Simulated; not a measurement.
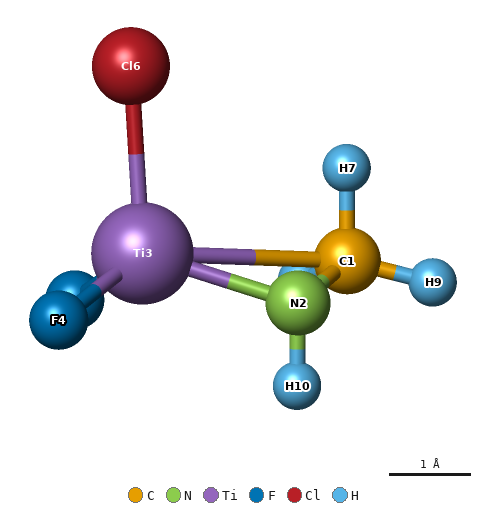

This is the input geometry for a relaxation of CH4ClF2NTi (coarse preliminary run). A ball-and-stick model, seen at a tilt.

The start comes from a force field.

These are results of an electronic-structure code, RKS PBE-D4/def2-SVP, not measurements.

The input:
```yaml
crystal:
  periodic: [false, false, false]
  atoms:
    - {symbol: C, position_ang: [-1.115500, -0.767600, 0.459300]}
    - {symbol: N, position_ang: [-0.426200, -0.520000, -0.786900]}
    - {symbol: Ti, position_ang: [1.041400, 0.825400, -0.379100]}
    - {symbol: F, position_ang: [2.226700, 1.097500, -1.935700]}
    - {symbol: F, position_ang: [2.172000, 0.132400, 1.038000]}
    - {symbol: Cl, position_ang: [0.138800, 2.878900, 0.283100]}
    - {symbol: H, position_ang: [-1.620000, 0.231700, 0.752500]}
    - {symbol: H, position_ang: [-0.435600, -1.033900, 1.246900]}
    - {symbol: H, position_ang: [-1.944000, -1.476400, 0.333500]}
    - {symbol: H, position_ang: [0.045400, -1.419200, -1.008500]}
basis:
  gaussian: {orbitals: def2-SVP}
hamiltonian: {xc: pbe, dispersion: d4}
relax: {f_tol: 0.03, max_steps: 200}
```

Run as
```bash
dft run in.yaml --threads 2 --pin off --events-out ev --progress --plain --max-ram 32768MiB --backend cpu
```

Question: Where does the relaxation end?

Answer: Over 16 accepted moves (18 points after the start) the energy falls by 1.801 eV. Largest force component: 3 eV/Å at the start, 0.025 eV/Å at the end. The line search rejected the trial steps at points 7, 15 of the run, counted from 0. The atom that moves furthest after the best rigid fit is H7 (1.40 Å). Largest moves by element: H 1.40 Å, F 0.81 Å, Cl 0.80 Å, N 0.43 Å, C 0.22 Å, Ti 0.13 Å. Among the contacts that change: Ti3–F4 1.975 → 1.753 Å, Ti3–F5 1.941 → 1.757 Å, N2–Ti3 2.032 → 1.853 Å, C1–Ti3 2.809 → 2.953 Å. Among the angles between lasting bonds that change: C1–N2–Ti3 106.5° → 126.3°, Ti3–N2–H10 106.7° → 119.4°, F4–Ti3–F5 106.0° → 115.8°.

The structure at the end:

```xyz
10

C    -0.9966   -0.9264    0.5603
N    -0.1294   -0.4341   -0.4925
Ti    1.1163    0.9294   -0.3398
F     2.2563    0.7373   -1.6572
F     1.7906    0.8028    1.2776
Cl    0.0466    2.8703   -0.5133
H    -0.6990   -0.4825    1.5320
H    -0.9295   -2.0324    0.6680
H    -2.0636   -0.6618    0.3830
H    -0.3086   -0.8537   -1.4151
```

The end point in the same view:

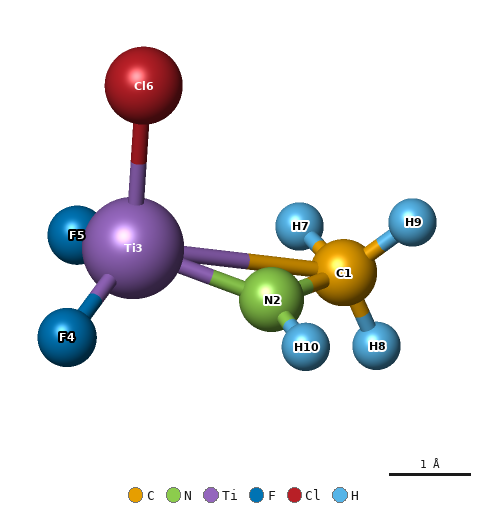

Cost: the run behind this (10 atoms in its input) took 53 s on 2 threads of AMD EPYC 7R13. The host was shared, and the program was a development build.
